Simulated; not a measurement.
# Layer-resolved density of states of F/Co(0001)

The density of states of F/Co(0001), projected onto the atoms of each layer (PBE, 6 × 6 k-points in the plane). Symbols along the top name the layers, the dashed line is the Fermi level. The brightest or darkest 1 % of values share one colour.

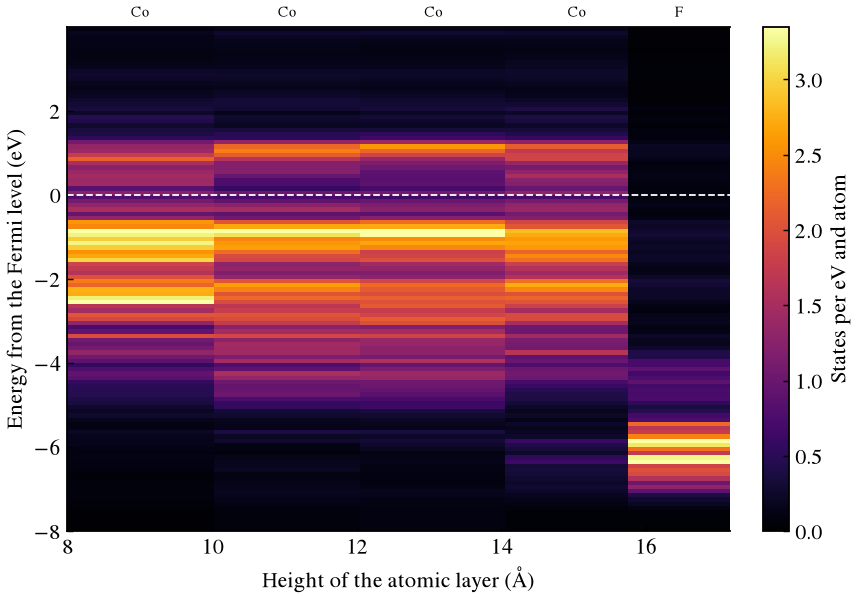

The filled F states in this window gather around −6.1 eV: 61 % of them lie within 0.75 eV of it. Within 1 eV of the Fermi level the Co layer at 9.0 Å has the most states, 1.68 per eV and atom, and the F layer at 16.5 Å the fewest, 0.14. There is one F atom to 10.9 Å² of surface. F sits on the upper face alone, in fcc hollows; whether it would rather sit elsewhere isn't told here. The lower face is bare.

Values given without a source come from calculations.

Cost of the run (relaxation of atoms and DOS, PBE, spin-polarised, Co8F, 18 atoms, k-mesh 6×6×1, cutoff 420 eV): 15 min of wall time on 4 threads of Arm Neoverse V1, shared host.
